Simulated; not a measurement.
**Molecular dynamics, with input and output: AlHBrCl$_{2}$F (part 1 of 3)**

System: AlHBrCl$_{2}$F.
Method: RKS B3LYP-D4/def2-SVP.

It belongs to a series of runs on one base structure; here: dynamics from the highest image of the converged band. Figures and captions count atoms from 1; the log counts them from 0 in places.

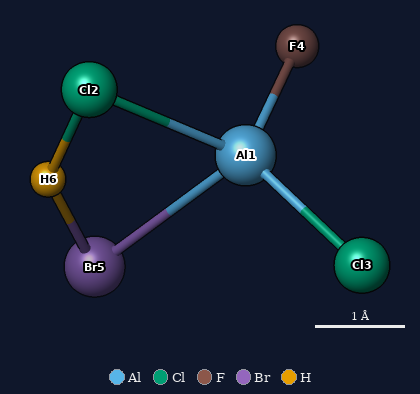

Fig. 1: The input geometry (ball-and-stick view, seen at a tilt; atoms are numbered from 1 in the order of the input). Sticks mark near contacts. Bond lengths as drawn: Al–Br 2.45 Å, Al–Cl 2.09 to 2.27 Å, Al–F 1.66 Å, Br–H 1.70 Å and Cl–H 1.63 Å.

The input:
```yaml
crystal:
  periodic: [false, false, false]
  atoms:
    - { symbol: Al, position_ang: [0.136242, -0.327172, 0.052405] }
    - { symbol: Cl, position_ang: [0.102556, 0.194644, 2.259236] }
    - { symbol: Cl, position_ang: [1.811835, 0.389137, -0.969773] }
    - { symbol: F, position_ang: [-1.382959, -0.150035, -0.588908] }
    - { symbol: Br, position_ang: [0.420134, -2.63182, 0.84915] }
    - { symbol: H, position_ang: [0.27349, -1.406254, 2.014692] }
basis:
  gaussian: { orbitals: def2-SVP }
hamiltonian:
  xc: b3lyp
  dispersion: d4
md:
  timestep: 0.5
  n_steps: 200
  ensemble: nve
  temperature: 100.0
  initial_velocities: maxwell_boltzmann
  seed: 9165
```

Machine: 2 threads of Arm Neoverse V1, 24 GiB of memory available, shared host.

Run as:
```bash
dft run input.yaml --threads 2 --pin off --max-ram 3072MiB --backend cpu --events-out ev --progress --plain --runs-dir out
```

What the program printed:
```
Engine: dft, aarch64-unknown-linux-gnu
Functional definition: B3LYP
  parameter a0 = 0.2
  parameter ax = 0.72
  parameter ac = 0.81
  exchange = (1 - a0 - ax)*slater_x + ax*b88_x + a0*exact_x
  correlation = (1 - ac)*vwn_rpa_c + ac*lyp_c
1032 factors; integrals over basis functions are off by at most 3.8e-4 eV
mean field evaluation 1: about -104406.5893 eV, gradient 3.8e1 eV
mean field evaluation 2: about -104401.1082 eV, gradient 7.1e1 eV
mean field evaluation 4: about -104409.0741 eV, gradient 1.8e0 eV
mean field evaluation 8: about -104409.0920 eV, gradient 1.0e-1 eV
mean field evaluation 16: about -104409.0920 eV, gradient 1.8e-5 eV
mean field -104409.09197980 eV, -3836.9633592332 hartree, gradient 1.8e-5 eV, S^2 0.000000; 0 other end points of the search recorded, 0 dependent functions left out
the calculation of the forces begins
reference -104409.09222792 eV, -3836.9633683515 hartree; 46, 46 occupied and 59, 59 virtual orbitals, 1032 factors
md step     0: t =     0.00 fs  T =   100.0 K  F+E_penalty+E_count = -104409.44034396 eV  E_kin = 0.051704 eV  conserved = -104409.38863996 eV  (27 SCF iters)
these checks for a lower state are left out or cut short: starts, cluster_reference, orbital_swaps, neighbouring_geometries, increment
1032 factors; integrals over basis functions are off by at most 3.8e-4 eV
mean field -104409.09194511 eV, -3836.9633579583 hartree, gradient 9.5e-6 eV, S^2 0.000000; 0 other end points of the search recorded, 0 dependent functions left out
the calculation of the forces begins
reference -104409.09219324 eV, -3836.9633670770 hartree; 46, 46 occupied and 59, 59 virtual orbitals, 1032 factors
md step     1: t =     0.50 fs  T =    99.9 K  F+E_penalty+E_count = -104409.44030222 eV  E_kin = 0.051662 eV  conserved = -104409.38863972 eV  (24 SCF iters)
[... from here on the SCF iterations and repeated set-up lines of each step are left out, up to the last step ...]
md step     2: t =     1.00 fs  T =    99.5 K  F+E_penalty+E_count = -104409.44008521 eV  E_kin = 0.051446 eV  conserved = -104409.38863927 eV  (25 SCF iters)
md step     3: t =     1.50 fs  T =    98.8 K  F+E_penalty+E_count = -104409.43969960 eV  E_kin = 0.051061 eV  conserved = -104409.38863862 eV  (24 SCF iters)
md step     4: t =     2.00 fs  T =    97.7 K  F+E_penalty+E_count = -104409.43915539 eV  E_kin = 0.050518 eV  conserved = -104409.38863777 eV  (24 SCF iters)
md step     5: t =     2.50 fs  T =    96.4 K  F+E_penalty+E_count = -104409.43846588 eV  E_kin = 0.049829 eV  conserved = -104409.38863695 eV  (25 SCF iters)
md step     6: t =     3.00 fs  T =    94.8 K  F+E_penalty+E_count = -104409.43764665 eV  E_kin = 0.049011 eV  conserved = -104409.38863573 eV  (25 SCF iters)
md step     7: t =     3.50 fs  T =    93.0 K  F+E_penalty+E_count = -104409.43671661 eV  E_kin = 0.048082 eV  conserved = -104409.38863440 eV  (25 SCF iters)
md step     8: t =     4.00 fs  T =    91.0 K  F+E_penalty+E_count = -104409.43569662 eV  E_kin = 0.047064 eV  conserved = -104409.38863295 eV  (24 SCF iters)
md step     9: t =     4.50 fs  T =    88.9 K  F+E_penalty+E_count = -104409.43460950 eV  E_kin = 0.045978 eV  conserved = -104409.38863140 eV  (24 SCF iters)
md step    10: t =     5.00 fs  T =    86.7 K  F+E_penalty+E_count = -104409.43347954 eV  E_kin = 0.044850 eV  conserved = -104409.38862971 eV  (24 SCF iters)
md step    11: t =     5.50 fs  T =    84.5 K  F+E_penalty+E_count = -104409.43233243 eV  E_kin = 0.043704 eV  conserved = -104409.38862805 eV  (23 SCF iters)
md step    12: t =     6.00 fs  T =    82.3 K  F+E_penalty+E_count = -104409.43119438 eV  E_kin = 0.042568 eV  conserved = -104409.38862637 eV  (24 SCF iters)
md step    13: t =     6.50 fs  T =    80.2 K  F+E_penalty+E_count = -104409.43009205 eV  E_kin = 0.041467 eV  conserved = -104409.38862470 eV  (24 SCF iters)
md step    14: t =     7.00 fs  T =    78.2 K  F+E_penalty+E_count = -104409.42905210 eV  E_kin = 0.040429 eV  conserved = -104409.38862307 eV  (24 SCF iters)
md step    15: t =     7.50 fs  T =    76.4 K  F+E_penalty+E_count = -104409.42810074 eV  E_kin = 0.039479 eV  conserved = -104409.38862150 eV  (24 SCF iters)
md step    16: t =     8.00 fs  T =    74.7 K  F+E_penalty+E_count = -104409.42726339 eV  E_kin = 0.038643 eV  conserved = -104409.38862001 eV  (23 SCF iters)
md step    17: t =     8.50 fs  T =    73.4 K  F+E_penalty+E_count = -104409.42656425 eV  E_kin = 0.037946 eV  conserved = -104409.38861864 eV  (24 SCF iters)
md step    18: t =     9.00 fs  T =    72.4 K  F+E_penalty+E_count = -104409.42602587 eV  E_kin = 0.037408 eV  conserved = -104409.38861744 eV  (24 SCF iters)
md step    19: t =     9.50 fs  T =    71.7 K  F+E_penalty+E_count = -104409.42566863 eV  E_kin = 0.037052 eV  conserved = -104409.38861642 eV  (24 SCF iters)
md step    20: t =    10.00 fs  T =    71.4 K  F+E_penalty+E_count = -104409.42551040 eV  E_kin = 0.036895 eV  conserved = -104409.38861571 eV  (24 SCF iters)
md step    21: t =    10.50 fs  T =    71.5 K  F+E_penalty+E_count = -104409.42556558 eV  E_kin = 0.036950 eV  conserved = -104409.38861520 eV  (24 SCF iters)
md step    22: t =    11.00 fs  T =    72.0 K  F+E_penalty+E_count = -104409.42584432 eV  E_kin = 0.037230 eV  conserved = -104409.38861435 eV  (28 SCF iters)
md step    23: t =    11.50 fs  T =    73.0 K  F+E_penalty+E_count = -104409.42635414 eV  E_kin = 0.037740 eV  conserved = -104409.38861458 eV  (25 SCF iters)
md step    24: t =    12.00 fs  T =    74.4 K  F+E_penalty+E_count = -104409.42709514 eV  E_kin = 0.038480 eV  conserved = -104409.38861527 eV  (25 SCF iters)
md step    25: t =    12.50 fs  T =    76.3 K  F+E_penalty+E_count = -104409.42806210 eV  E_kin = 0.039446 eV  conserved = -104409.38861647 eV  (24 SCF iters)
md step    26: t =    13.00 fs  T =    78.6 K  F+E_penalty+E_count = -104409.42924323 eV  E_kin = 0.040625 eV  conserved = -104409.38861837 eV  (24 SCF iters)
md step    27: t =    13.50 fs  T =    81.2 K  F+E_penalty+E_count = -104409.43061913 eV  E_kin = 0.041998 eV  conserved = -104409.38862067 eV  (25 SCF iters)
md step    28: t =    14.00 fs  T =    84.2 K  F+E_penalty+E_count = -104409.43216367 eV  E_kin = 0.043540 eV  conserved = -104409.38862356 eV  (25 SCF iters)
md step    29: t =    14.50 fs  T =    87.5 K  F+E_penalty+E_count = -104409.43384367 eV  E_kin = 0.045217 eV  conserved = -104409.38862673 eV  (25 SCF iters)
md step    30: t =    15.00 fs  T =    90.9 K  F+E_penalty+E_count = -104409.43562161 eV  E_kin = 0.046991 eV  conserved = -104409.38863052 eV  (24 SCF iters)
md step    31: t =    15.50 fs  T =    94.4 K  F+E_penalty+E_count = -104409.43745674 eV  E_kin = 0.048822 eV  conserved = -104409.38863431 eV  (25 SCF iters)
md step    32: t =    16.00 fs  T =    98.0 K  F+E_penalty+E_count = -104409.43931050 eV  E_kin = 0.050673 eV  conserved = -104409.38863762 eV  (24 SCF iters)
md step    33: t =    16.50 fs  T =   101.6 K  F+E_penalty+E_count = -104409.44115225 eV  E_kin = 0.052512 eV  conserved = -104409.38864012 eV  (25 SCF iters)
md step    34: t =    17.00 fs  T =   105.1 K  F+E_penalty+E_count = -104409.44296645 eV  E_kin = 0.054325 eV  conserved = -104409.38864159 eV  (24 SCF iters)
md step    35: t =    17.50 fs  T =   108.5 K  F+E_penalty+E_count = -104409.44475896 eV  E_kin = 0.056118 eV  conserved = -104409.38864079 eV  (24 SCF iters)
md step    36: t =    18.00 fs  T =   112.0 K  F+E_penalty+E_count = -104409.44656630 eV  E_kin = 0.057929 eV  conserved = -104409.38863772 eV  (24 SCF iters)
md step    37: t =    18.50 fs  T =   115.7 K  F+E_penalty+E_count = -104409.44845873 eV  E_kin = 0.059826 eV  conserved = -104409.38863232 eV  (25 SCF iters)
md step    38: t =    19.00 fs  T =   119.7 K  F+E_penalty+E_count = -104409.45054038 eV  E_kin = 0.061915 eV  conserved = -104409.38862497 eV  (24 SCF iters)
md step    39: t =    19.50 fs  T =   124.4 K  F+E_penalty+E_count = -104409.45294223 eV  E_kin = 0.064326 eV  conserved = -104409.38861656 eV  (25 SCF iters)
md step    40: t =    20.00 fs  T =   130.0 K  F+E_penalty+E_count = -104409.45580722 eV  E_kin = 0.067199 eV  conserved = -104409.38860838 eV  (23 SCF iters)
md step    41: t =    20.50 fs  T =   136.7 K  F+E_penalty+E_count = -104409.45926869 eV  E_kin = 0.070666 eV  conserved = -104409.38860239 eV  (24 SCF iters)
md step    42: t =    21.00 fs  T =   144.7 K  F+E_penalty+E_count = -104409.46342333 eV  E_kin = 0.074823 eV  conserved = -104409.38860013 eV  (24 SCF iters)
md step    43: t =    21.50 fs  T =   154.2 K  F+E_penalty+E_count = -104409.46830616 eV  E_kin = 0.079703 eV  conserved = -104409.38860290 eV  (24 SCF iters)
md step    44: t =    22.00 fs  T =   164.9 K  F+E_penalty+E_count = -104409.47387166 eV  E_kin = 0.085260 eV  conserved = -104409.38861118 eV  (24 SCF iters)
md step    45: t =    22.50 fs  T =   176.7 K  F+E_penalty+E_count = -104409.47998751 eV  E_kin = 0.091363 eV  conserved = -104409.38862444 eV  (23 SCF iters)
md step    46: t =    23.00 fs  T =   189.2 K  F+E_penalty+E_count = -104409.48644371 eV  E_kin = 0.097803 eV  conserved = -104409.38864117 eV  (27 SCF iters)
md step    47: t =    23.50 fs  T =   201.8 K  F+E_penalty+E_count = -104409.49297673 eV  E_kin = 0.104318 eV  conserved = -104409.38865915 eV  (24 SCF iters)
md step    48: t =    24.00 fs  T =   214.0 K  F+E_penalty+E_count = -104409.49930430 eV  E_kin = 0.110628 eV  conserved = -104409.38867591 eV  (24 SCF iters)
md step    49: t =    24.50 fs  T =   225.3 K  F+E_penalty+E_count = -104409.50516441 eV  E_kin = 0.116475 eV  conserved = -104409.38868929 eV  (23 SCF iters)
md step    50: t =    25.00 fs  T =   235.3 K  F+E_penalty+E_count = -104409.51035035 eV  E_kin = 0.121653 eV  conserved = -104409.38869734 eV  (24 SCF iters)
md step    51: t =    25.50 fs  T =   243.8 K  F+E_penalty+E_count = -104409.51473824 eV  E_kin = 0.126039 eV  conserved = -104409.38869933 eV  (24 SCF iters)
md step    52: t =    26.00 fs  T =   250.7 K  F+E_penalty+E_count = -104409.51830041 eV  E_kin = 0.129605 eV  conserved = -104409.38869515 eV  (23 SCF iters)
md step    53: t =    26.50 fs  T =   256.1 K  F+E_penalty+E_count = -104409.52110667 eV  E_kin = 0.132421 eV  conserved = -104409.38868553 eV  (23 SCF iters)
md step    54: t =    27.00 fs  T =   260.4 K  F+E_penalty+E_count = -104409.52331326 eV  E_kin = 0.134642 eV  conserved = -104409.38867172 eV  (23 SCF iters)
md step    55: t =    27.50 fs  T =   264.0 K  F+E_penalty+E_count = -104409.52514249 eV  E_kin = 0.136487 eV  conserved = -104409.38865501 eV  (24 SCF iters)
md step    56: t =    28.00 fs  T =   267.3 K  F+E_penalty+E_count = -104409.52685786 eV  E_kin = 0.138220 eV  conserved = -104409.38863798 eV  (23 SCF iters)
md step    57: t =    28.50 fs  T =   271.0 K  F+E_penalty+E_count = -104409.52873191 eV  E_kin = 0.140110 eV  conserved = -104409.38862219 eV  (24 SCF iters)
md step    58: t =    29.00 fs  T =   275.4 K  F+E_penalty+E_count = -104409.53101666 eV  E_kin = 0.142407 eV  conserved = -104409.38860965 eV  (24 SCF iters)
md step    59: t =    29.50 fs  T =   281.0 K  F+E_penalty+E_count = -104409.53391195 eV  E_kin = 0.145310 eV  conserved = -104409.38860219 eV  (24 SCF iters)
md step    60: t =    30.00 fs  T =   288.1 K  F+E_penalty+E_count = -104409.53753655 eV  E_kin = 0.148935 eV  conserved = -104409.38860140 eV  (25 SCF iters)
md step    61: t =    30.50 fs  T =   296.5 K  F+E_penalty+E_count = -104409.54190339 eV  E_kin = 0.153295 eV  conserved = -104409.38860868 eV  (25 SCF iters)
md step    62: t =    31.00 fs  T =   306.1 K  F+E_penalty+E_count = -104409.54690107 eV  E_kin = 0.158277 eV  conserved = -104409.38862440 eV  (24 SCF iters)
md step    63: t =    31.50 fs  T =   316.5 K  F+E_penalty+E_count = -104409.55228803 eV  E_kin = 0.163640 eV  conserved = -104409.38864813 eV  (24 SCF iters)
md step    64: t =    32.00 fs  T =   326.9 K  F+E_penalty+E_count = -104409.55770292 eV  E_kin = 0.169025 eV  conserved = -104409.38867794 eV  (24 SCF iters)
md step    65: t =    32.50 fs  T =   336.5 K  F+E_penalty+E_count = -104409.56269850 eV  E_kin = 0.173988 eV  conserved = -104409.38871003 eV  (30 SCF iters)
md step    66: t =    33.00 fs  T =   344.4 K  F+E_penalty+E_count = -104409.56680353 eV  E_kin = 0.178065 eV  conserved = -104409.38873874 eV  (29 SCF iters)
md step    67: t =    33.50 fs  T =   349.8 K  F+E_penalty+E_count = -104409.56961135 eV  E_kin = 0.180855 eV  conserved = -104409.38875682 eV  (30 SCF iters, 3 dispersion substeps)
md step    68: t =    34.00 fs  T =   352.3 K  F+E_penalty+E_count = -104409.57088690 eV  E_kin = 0.182128 eV  conserved = -104409.38875846 eV  (27 SCF iters, 3 dispersion substeps)
md step    69: t =    34.50 fs  T =   351.9 K  F+E_penalty+E_count = -104409.57066202 eV  E_kin = 0.181923 eV  conserved = -104409.38873875 eV  (30 SCF iters, 3 dispersion substeps)
md step    70: t =    35.00 fs  T =   349.3 K  F+E_penalty+E_count = -104409.56929376 eV  E_kin = 0.180594 eV  conserved = -104409.38869949 eV  (29 SCF iters, 3 dispersion substeps)
md step    71: t =    35.50 fs  T =   345.8 K  F+E_penalty+E_count = -104409.56743630 eV  E_kin = 0.178788 eV  conserved = -104409.38864835 eV  (24 SCF iters, 3 dispersion substeps)
md step    72: t =    36.00 fs  T =   342.9 K  F+E_penalty+E_count = -104409.56591431 eV  E_kin = 0.177315 eV  conserved = -104409.38859897 eV  (23 SCF iters, 3 dispersion substeps)
md step    73: t =    36.50 fs  T =   342.2 K  F+E_penalty+E_count = -104409.56550967 eV  E_kin = 0.176943 eV  conserved = -104409.38856691 eV  (24 SCF iters, 3 dispersion substeps)
md step    74: t =    37.00 fs  T =   344.6 K  F+E_penalty+E_count = -104409.56672376 eV  E_kin = 0.178160 eV  conserved = -104409.38856390 eV  (23 SCF iters, 3 dispersion substeps)
md step    75: t =    37.50 fs  T =   350.1 K  F+E_penalty+E_count = -104409.56960297 eV  E_kin = 0.181011 eV  conserved = -104409.38859242 eV  (24 SCF iters, 3 dispersion substeps)
md step    76: t =    38.00 fs  T =   357.9 K  F+E_penalty+E_count = -104409.57370312 eV  E_kin = 0.185059 eV  conserved = -104409.38864451 eV  (23 SCF iters, 3 dispersion substeps)
md step    77: t =    38.50 fs  T =   366.5 K  F+E_penalty+E_count = -104409.57821277 eV  E_kin = 0.189508 eV  conserved = -104409.38870464 eV  (24 SCF iters, 3 dispersion substeps)
md step    78: t =    39.00 fs  T =   374.1 K  F+E_penalty+E_count = -104409.58219061 eV  E_kin = 0.193435 eV  conserved = -104409.38875596 eV  (24 SCF iters, 3 dispersion substeps)
md step    79: t =    39.50 fs  T =   379.2 K  F+E_penalty+E_count = -104409.58482729 eV  E_kin = 0.196042 eV  conserved = -104409.38878565 eV  (24 SCF iters, 3 dispersion substeps)
md step    80: t =    40.00 fs  T =   380.7 K  F+E_penalty+E_count = -104409.58564670 eV  E_kin = 0.196858 eV  conserved = -104409.38878823 eV  (23 SCF iters, 3 dispersion substeps)
md step    81: t =    40.50 fs  T =   378.8 K  F+E_penalty+E_count = -104409.58459579 eV  E_kin = 0.195831 eV  conserved = -104409.38876507 eV  (24 SCF iters, 3 dispersion substeps)
md step    82: t =    41.00 fs  T =   373.9 K  F+E_penalty+E_count = -104409.58202269 eV  E_kin = 0.193299 eV  conserved = -104409.38872395 eV  (24 SCF iters, 3 dispersion substeps)
md step    83: t =    41.50 fs  T =   367.3 K  F+E_penalty+E_count = -104409.57856704 eV  E_kin = 0.189893 eV  conserved = -104409.38867446 eV  (23 SCF iters, 3 dispersion substeps)
md step    84: t =    42.00 fs  T =   360.5 K  F+E_penalty+E_count = -104409.57500970 eV  E_kin = 0.186384 eV  conserved = -104409.38862615 eV  (23 SCF iters, 3 dispersion substeps)
md step    85: t =    42.50 fs  T =   355.0 K  F+E_penalty+E_count = -104409.57211637 eV  E_kin = 0.183529 eV  conserved = -104409.38858766 eV  (24 SCF iters, 3 dispersion substeps)
md step    86: t =    43.00 fs  T =   351.9 K  F+E_penalty+E_count = -104409.57049864 eV  E_kin = 0.181933 eV  conserved = -104409.38856553 eV  (23 SCF iters, 3 dispersion substeps)
md step    87: t =    43.50 fs  T =   351.9 K  F+E_penalty+E_count = -104409.57050814 eV  E_kin = 0.181944 eV  conserved = -104409.38856391 eV  (23 SCF iters, 3 dispersion substeps)
md step    88: t =    44.00 fs  T =   355.1 K  F+E_penalty+E_count = -104409.57217065 eV  E_kin = 0.183587 eV  conserved = -104409.38858411 eV  (24 SCF iters, 3 dispersion substeps)
md step    89: t =    44.50 fs  T =   360.8 K  F+E_penalty+E_count = -104409.57516722 eV  E_kin = 0.186543 eV  conserved = -104409.38862419 eV  (25 SCF iters, 3 dispersion substeps)
md step    90: t =    45.00 fs  T =   367.8 K  F+E_penalty+E_count = -104409.57886955 eV  E_kin = 0.190191 eV  conserved = -104409.38867853 eV  (25 SCF iters, 3 dispersion substeps)
md step    91: t =    45.50 fs  T =   374.6 K  F+E_penalty+E_count = -104409.58243695 eV  E_kin = 0.193700 eV  conserved = -104409.38873699 eV  (27 SCF iters, 3 dispersion substeps)
md step    92: t =    46.00 fs  T =   379.5 K  F+E_penalty+E_count = -104409.58497840 eV  E_kin = 0.196192 eV  conserved = -104409.38878595 eV  (29 SCF iters, 3 dispersion substeps)
```

Cost: the B3LYP-D4/def2-SVP dynamics run behind this (6 atoms in its input) took 10 min of wall time on 2 threads of Arm Neoverse V1. The machine was shared, and the program was a development build.
